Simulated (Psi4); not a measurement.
**CH4F2Si (SMILES C[SiH](F)F): HF/cc-pVDZ**

Aim: the energy change on altering one bond length of CH4F2Si at HF/cc-pVDZ, from 2 runs. 

The calculation is run with Psi4 1.11.

5 further runs of the same task are left out: 3 that didn't finish, 2 set aside as unsound or not needed.

## (1) The system as given

The species is CH4F2Si (8 atoms), meant as a singlet with charge 0. SMILES: `C[SiH](F)F`. Geometry: relaxed at PBE0-D4/def2-TZVP.

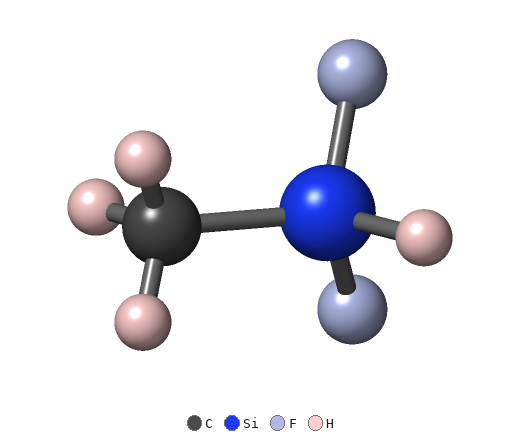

Viewed from a chosen angle; carbon dark grey, silicon blue, fluorine light blue, hydrogen pink.

## (2) Energy and forces at HF/cc-pVDZ

Contents of job.json:

```json
{
  "schema_name": "qcschema_input",
  "schema_version": 1,
  "molecule": {
    "schema_name": "qcschema_molecule",
    "schema_version": 2,
    "symbols": ["C", "Si", "F", "F", "H", "H", "H", "H"],
    "geometry": [-0.73151298, 1.66617152, -0.33013515, 0.62228681, -1.46491569, 0.34128454, 3.62128217, -1.28180123, 0.42840091, -0.0668963, -3.37108243, -1.87838777, -0.02532233, 2.39806245, -2.12669778, -0.2318694, 3.00655426, 1.15896903, -2.79074754, 1.55789022, -0.43728263, -0.22317666, -2.61859349, 2.73821315],
    "molecular_charge": 0,
    "molecular_multiplicity": 1,
    "fix_symmetry": "c1",
    "fix_com": true,
    "fix_orientation": true
  },
  "driver": "gradient",
  "model": {
    "method": "scf",
    "basis": "cc-pVDZ"
  },
  "keywords": {
    "puream": true,
    "e_convergence": 1e-09,
    "d_convergence": 1e-08,
    "scf_type": "pk",
    "scf_properties": ["QUADRUPOLE", "MULLIKEN_CHARGES", "DIPOLE"]
  }
}
```

On the command line:

```
psi4 --qcschema job.json -n 1 --memory 2200MB
```

stdout:

```text
[...]
  Running in c1 symmetry.
[...]
  Nuclear repulsion =  183.047944753900339
[...]
  Multiplicity = 1
[...]
  Nalpha       = 21
  Nbeta        = 21
[...]
    Number of basis functions: 80
[...]
   @RHF iter   1:  -528.04254559844117   -8.08987e-01   5.83489e-03 DIIS/ADIIS
[...]
   @RHF iter  10:  -528.14434878491375   -5.57066e-12   5.22621e-09 DIIS
[...]
  @RHF Final Energy:  -528.14434878491375
   => Energetics <=
    Nuclear Repulsion Energy =            183.0479447539003388
    One-Electron Energy =               -1097.6099696645615040
    Two-Electron Energy =                 386.4176761257475050
    Total Energy =                       -528.1443487849137455
[...]
 Multipole Moments:
 ------------------------------------------------------------------------------------
     Multipole            Electronic (a.u.)      Nuclear  (a.u.)        Total (a.u.)
 ------------------------------------------------------------------------------------
 L = 1.  Multiply by 2.5417464519 to convert [e a0] to [Debye]
 Dipole X            :        -33.6415700           33.0412944           -0.6002757
 Dipole Y            :         48.7149479          -48.0438300            0.6711179
 Dipole Z            :          9.2714095           -8.9195073            0.3519022
 Magnitude           :                                                    0.9667291
 L = 2.  Multiply by 1.3450342976 to convert [e a0^2] to [Debye ang]
 Quadrupole XX       :       -159.3840741          134.5879610          -24.7961131
 Quadrupole XY       :         64.8448000          -64.3427053            0.5020947
[...]
  Mulliken Charges: (a.u.)
   Center  Symbol    Alpha    Beta     Spin     Total
       1     C     3.15781  3.15781  0.00000 -0.31561
       2    SI     6.42412  6.42412  0.00000  1.15176
       3     F     4.71896  4.71896  0.00000 -0.43792
       4     F     4.71896  4.71896  0.00000 -0.43793
       5     H     0.46450  0.46450  0.00000  0.07099
       6     H     0.46787  0.46787  0.00000  0.06426
       7     H     0.46788  0.46788  0.00000  0.06424
       8     H     0.57990  0.57990  0.00000 -0.15979
   Total alpha = 21.00000, Total beta = 21.00000, Total charge = -0.00000
[...]
  -Total Gradient:
     Atom            X                  Y                   Z
    ------   -----------------  -----------------  -----------------
       1        0.002579602784    -0.006176188345     0.001473140726
       2        0.018927898861    -0.008909025153    -0.022165684435
       3       -0.026082368305    -0.001143956128    -0.000228280139
       4        0.005308384994     0.016627891356     0.019385376201
       5       -0.000068803228     0.000000942786     0.000094187907
       6       -0.000106417334     0.000013093018    -0.000108355329
       7        0.000094886767     0.000127403436     0.000010200049
       8       -0.000653184540    -0.000540160972     0.001539415020
[...]
```

The result, in JSON:

```text
{
 "driver": "gradient",
 "model": {
  "method": "scf",
  "basis": "cc-pVDZ"
 },
 "success": true,
 "return_result": [0.0025796027843099645, -0.006176188344841765, 0.0014731407260479452, 0.018927898861127695, -0.00890902515326724, -0.022165684434778246, -0.026082368304862602, -0.0011439561276092997, -0.0002282801389792838, 0.005308384994048176, 0.016627891355922658, 0.01938537620112754, -6.880322784746928e-05, 9.427858401189759e-07, 9.418790725690407e-05, -0.00010641733433078282, 1.3093018017523717e-05, -0.00010835532919956092, 9.488676715058153e-05, 0.00012740343587381783, 1.020004867120089e-05, -0.0006531845398631969, -0.0005401609724066808, 0.0015394150201643586],
 "properties": {
  "calcinfo_nbasis": 80,
  "calcinfo_nmo": 80,
  "calcinfo_nalpha": 21,
  "calcinfo_nbeta": 21,
  "calcinfo_natom": 8,
  "nuclear_repulsion_energy": 183.04794475390034,
  "return_energy": -528.1443487849137,
  "return_gradient": [0.0025796027843099645, -0.006176188344841765, 0.0014731407260479452, 0.018927898861127695, -0.00890902515326724, -0.022165684434778246, -0.026082368304862602, -0.0011439561276092997, -0.0002282801389792838, 0.005308384994048176, 0.016627891355922658, 0.01938537620112754, -6.880322784746928e-05, 9.427858401189759e-07, 9.418790725690407e-05, -0.00010641733433078282, 1.3093018017523717e-05, -0.00010835532919956092, 9.488676715058153e-05, 0.00012740343587381783, 1.020004867120089e-05, -0.0006531845398631969, -0.0005401609724066808, 0.0015394150201643586],
  "scf_one_electron_energy": -1097.6099696645615,
  "scf_two_electron_energy": 386.4176761257475,
  "scf_dipole_moment": [-0.6002756854806819, 0.6711178505988329, 0.3519021585251725],
  "scf_total_energy": -528.1443487849137,
  "scf_total_gradient": [0.0025796027843099645, -0.006176188344841765, 0.0014731407260479452, 0.018927898861127695, -0.00890902515326724, -0.022165684434778246, -0.026082368304862602, -0.0011439561276092997, -0.0002282801389792838, 0.005308384994048176, 0.016627891355922658, 0.01938537620112754, -6.880322784746928e-05, 9.427858401189759e-07, 9.418790725690407e-05, -0.00010641733433078282, 1.3093018017523717e-05, -0.00010835532919956092, 9.488676715058153e-05, 0.00012740343587381783, 1.020004867120089e-05, -0.0006531845398631969, -0.0005401609724066808, 0.0015394150201643586],
  "scf_iterations": 10
 }
}
```

Wall time 13 s (1 thread of AMD EPYC 7R43 (Zen 3), shared host); peak memory 0.35 GiB.

## (3) The distorted shape, same level

Contents of job.dat:

```
memory 2200 mb

molecule {
  0 1
  C
  Si 1 2.3917
  F 2 1.590624 1 109.83062
  F 2 1.59065 3 106.78544 1 119.04074
  H 1 1.092467 2 110.74068 3 58.64165
  H 1 1.092684 5 108.34116 2 121.40468
  H 1 1.092678 5 108.33495 6 117.19376
  H 2 1.477063 3 107.60779 4 115.29635
  symmetry c1
}

set {
  basis cc-pVDZ
  reference rhf
  puream true
  e_convergence 1e-09
  d_convergence 1e-08
  scf_type pk
}

e, wfn = gradient('scf', return_wfn=True)
```

On the command line:

```
psi4 -n 1 job.dat job.out
```

job.out:

```text
[...]
  Running in c1 symmetry.
[...]
  Nuclear repulsion =  171.564842252328532
[...]
  Multiplicity = 1
[...]
  Nalpha       = 21
  Nbeta        = 21
[...]
    Number of basis functions: 80
[...]
   @RHF iter   1:  -527.97285813295798   -1.18215e+00   5.93643e-03 DIIS/ADIIS
[...]
   @RHF iter  11:  -528.08726925932160   -1.93268e-12   2.76657e-09 DIIS
[...]
    Orbital Energies [Eh]
    ---------------------
    Doubly Occupied:
       1A    -68.906609     2A    -26.305876     3A    -26.305870
       4A    -11.261957     5A     -6.240211     6A     -4.349209
       7A     -4.347272     8A     -4.344897     9A     -1.617778
      10A     -1.597704    11A     -0.930572    12A     -0.797829
      13A     -0.715761    14A     -0.701571    15A     -0.691023
      16A     -0.662723    17A     -0.644852    18A     -0.568984
      19A     -0.559755    20A     -0.556409    21A     -0.406181
[...]
  @RHF Final Energy:  -528.08726925932160
   => Energetics <=
    Nuclear Repulsion Energy =            171.5648422523285319
    One-Electron Energy =               -1074.2781393452482916
    Two-Electron Energy =                 374.6260278335982434
    Total Energy =                       -528.0872692593216016
[...]
 Multipole Moments:
 ------------------------------------------------------------------------------------
     Multipole            Electronic (a.u.)      Nuclear  (a.u.)        Total (a.u.)
 ------------------------------------------------------------------------------------
 L = 1.  Multiply by 2.5417464519 to convert [e a0] to [Debye]
 Dipole X            :         -2.3701151            2.8864173            0.5163022
 Dipole Y            :         -1.4479883            1.7634121            0.3154238
 Dipole Z            :          7.3531572           -7.8777680           -0.5246108
 Magnitude           :                                                    0.8007975
[...]
  -Total Gradient:
     Atom            X                  Y                   Z
    ------   -----------------  -----------------  -----------------
       1       -0.000108167265    -0.000068606586    -0.055129372741
       2       -0.022045433296    -0.013484943936     0.085666890058
       3        0.000716387795     0.021734537678    -0.005176567981
       4        0.019644986294    -0.009274850818    -0.005170678625
       5        0.001215263403     0.000748252567    -0.008157501218
       6       -0.001157791046     0.000847804042    -0.007921227965
       7        0.000216827888    -0.001425409816    -0.007922592799
       8        0.001517926226     0.000923216868     0.003811051272
[...]
```

It took 14 s on 1 thread of AMD EPYC 7R43 (Zen 3), shared host; peak memory 0.37 GiB.

## (4) Summary of results

At HF/cc-pVDZ:

| quantity | value |
| --- | --- |
| first shape: total energy | -528.14435 Eh |
| first shape: dipole moment | 2.46 D |
| first shape: HOMO energy | -12.91 eV |
| first shape: LUMO energy | 4.83 eV |
| first shape: HOMO–LUMO gap | 17.74 eV |
| first shape: largest force on an atom | 1.567 eV/Å |
| distorted shape: total energy | -528.08727 Eh |
| distorted shape: dipole moment | 2.04 D |
| distorted shape: HOMO energy | -11.05 eV |
| distorted shape: LUMO energy | 3.75 eV |
| distorted shape: HOMO–LUMO gap | 14.81 eV |
| distorted shape: largest force on an atom | 4.601 eV/Å |
| energy change with the C1–Si2 bond stretched from 1.840 to 2.392 Å | 1.553 eV |

In words: With the C1–Si2 bond stretched from 1.840 to 2.392 Å the energy rises by 1.55 eV (150 kJ/mol). The first shape isn't relaxed at this level, so the change isn't measured from a minimum. The largest force (first shape) is 1.57 eV/Å: the shape isn't a stationary point for this species at this level.
